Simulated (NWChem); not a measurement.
# CS (carbon monosulfide) at PBE0/aug-pcseg-0

What is the vertical ionisation energy of CS (carbon monosulfide) at PBE0/aug-pcseg-0? 

The calculation is run with NWChem 7.3.0.

**1. The system as given**

CS has 2 atoms, charge 0, and is taken as a singlet. As SMILES, `[C-]#[S+]`. Geometry: the measured bond length.

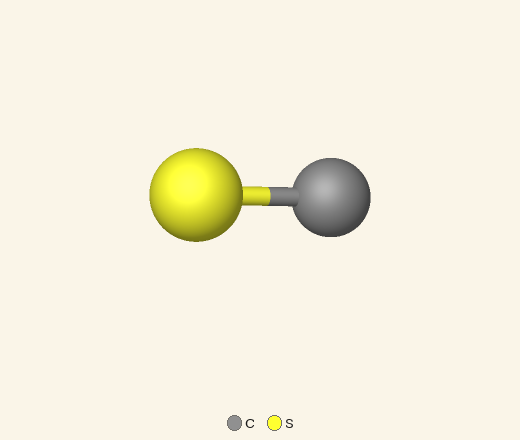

The structure, seen from a chosen angle (carbon grey, sulfur yellow).

**2. The energy at PBE0/aug-pcseg-0**

Input file cs.xyz:

```xyz
2
CS PBE0
C      0.000000     0.000000     0.000000
S      0.000000     0.000000     1.534941
```

Input file cs.nw:

```
start cs
title "CS PBE0"
memory 2200 mb
charge 0

geometry units angstrom noautosym nocenter noautoz
   load cs.xyz
end

basis spherical bse
   * library aug-pcseg-0
end

dft
   xc pbe0
   grid fine
   convergence energy 1e-08
   iterations 100
   mulliken
   print low
end

task dft energy
```

Command:

```sh
$ nwchem cs.nw > cs.out
```

What it wrote:

```text
Northwest Computational Chemistry Package (NWChem) 7.3.0
             --------------------------------------------------------

           Job information
           ---------------

    nwchem branch   = 7.3.0
    use scalapack   = T
    input           = cs.nw
    prefix          = cs.
    data base       = ./cs.db
    status          = startup
    nproc           =        1

           Memory information
           ------------------

    heap     =     72089598 doubles =      550.0 Mbytes
    stack    =     72089595 doubles =      550.0 Mbytes
    global   =    144179200 doubles =     1100.0 Mbytes (distinct from heap & stack)
    total    =    288358393 doubles =     2200.0 Mbytes
    verify   = yes
    hardfail = no

           Directory information
           ---------------------

  0 permanent = .
  0 scratch   = .

[... 27 lines left out ...]
            Nuclear Dipole moment (a.u.)
[... 61 lines left out ...]
   convergence    iter        energy       DeltaE   RMS-Dens  Diis-err    time
[... 11 lines left out ...]
         Total DFT energy =     -435.422891645856
      One electron energy =     -664.417078904336
           Coulomb energy =      226.581242128953
    Exchange-Corr. energy =      -30.683451346931
 Nuclear repulsion energy =       33.096396476458
[... 1 line left out ...]
 Numeric. integr. density =       21.999999949283

     Total iterative time =      0.9s

     ---------------------------------------------
      Total Density - Mulliken Population Analysis
     ---------------------------------------------

    Atom       Charge   Shell Charges
 -----------   ------   -------------------------------------------------------
    1 C    6     6.32   1.99  1.05  0.96  0.07  1.09  1.16  0.01
    2 S   16    15.68   2.00  2.00  1.17  0.72 -0.09  5.87  1.67  2.26  0.08

     -------------------------------------------
      Total Density - Lowdin Population Analysis
     -------------------------------------------

    Atom       Charge   Shell Charges
 -----------   ------   -------------------------------------------------------
    1 C    6     6.32   1.97  0.91  0.65  0.16  1.05  1.36  0.21
    2 S   16    15.68   2.00  1.95  0.93  0.63  0.17  5.74  1.77  2.23  0.25

 Task  times  cpu:        1.0s     wall:        1.0s
 Total times  cpu:        1.0s     wall:        1.0s
```

Wall time 1.6 s (1 thread of Intel Xeon Platinum 8488C (Sapphire Rapids), shared host); peak memory 0.11 GiB.

**3. The doublet cation, same level**

Input file cs.nw:

```
START cs
memory 2200 mb
charge 1

GEOMETRY noautosym nocenter noautoz
  C        0.000000       0.000000       0.000000
  S        0.000000       0.000000       1.534941
END

BASIS spherical bse
  C library aug-pcseg-0
  S library aug-pcseg-0
END

DFT
  xc pbe0
  mult 2
  grid fine
  convergence energy 1e-08
  iterations 100
  mulliken
  print low
END

TASK dft
```

Command:

```sh
$ nwchem cs.nw > cs.out
```

What it wrote:

```text
Northwest Computational Chemistry Package (NWChem) 7.3.0
             --------------------------------------------------------

           Job information
           ---------------

    nwchem branch   = 7.3.0
    use scalapack   = T
    input           = cs.nw
    prefix          = cs.
    data base       = ./cs.db
    status          = startup
    nproc           =        1

           Memory information
           ------------------

    heap     =     72089600 doubles =      550.0 Mbytes
    stack    =     72089597 doubles =      550.0 Mbytes
    global   =    144179200 doubles =     1100.0 Mbytes (distinct from heap & stack)
    total    =    288358397 doubles =     2200.0 Mbytes
    verify   = yes
    hardfail = no

           Directory information
           ---------------------

  0 permanent = .
  0 scratch   = .

[... 24 lines left out ...]
            Nuclear Dipole moment (a.u.)
[... 62 lines left out ...]
   convergence    iter        energy       DeltaE   RMS-Dens  Diis-err    time
[... 13 lines left out ...]
         Total DFT energy =     -434.992143960194
      One electron energy =     -656.987411168017
           Coulomb energy =      219.261351076905
    Exchange-Corr. energy =      -30.362480345541
 Nuclear repulsion energy =       33.096396476458
[... 23 lines left out ...]
     -------------------------------------------
      Total Density - Lowdin Population Analysis
     -------------------------------------------

    Atom       Charge   Shell Charges
 -----------   ------   -------------------------------------------------------
    1 C    6     5.87   1.97  0.84  0.46  0.08  1.10  1.26  0.17
    2 S   16    15.13   2.00  1.96  0.98  0.60  0.11  5.73  1.65  1.93  0.17

     ------------------------------------------
      Spin Density - Lowdin Population Analysis
     ------------------------------------------

    Atom       Charge   Shell Charges
 -----------   ------   -------------------------------------------------------
    1 C    6     1.22   0.01  0.16  0.12  0.03  0.50  0.39  0.01
    2 S   16    -0.22  -0.00 -0.00 -0.01  0.01  0.02 -0.01 -0.05 -0.17 -0.01

     --------------------------
     Expectation value of S2:
     --------------------------
      <S2> =      0.8307 (Exact =     0.7500)

 Task  times  cpu:        3.2s     wall:        3.2s
 Total times  cpu:        3.2s     wall:        3.2s
```

Run time: 3.9 s. Hardware: 1 thread of Intel Xeon Platinum 8488C (Sapphire Rapids), shared host; peak memory 0.11 GiB.

**4. What came out**

At PBE0/aug-pcseg-0:

| quantity | value |
| --- | --- |
| singlet CS: total energy | -435.42289 Eh |
| doublet cation: total energy | -434.99214 Eh |
| doublet cation: ⟨S²⟩ | 0.831 |
| vertical ionisation energy (to the doublet cation) | 11.721 eV |

**Reading.** Removing an electron at fixed nuclei costs 11.72 eV (270 kcal/mol).
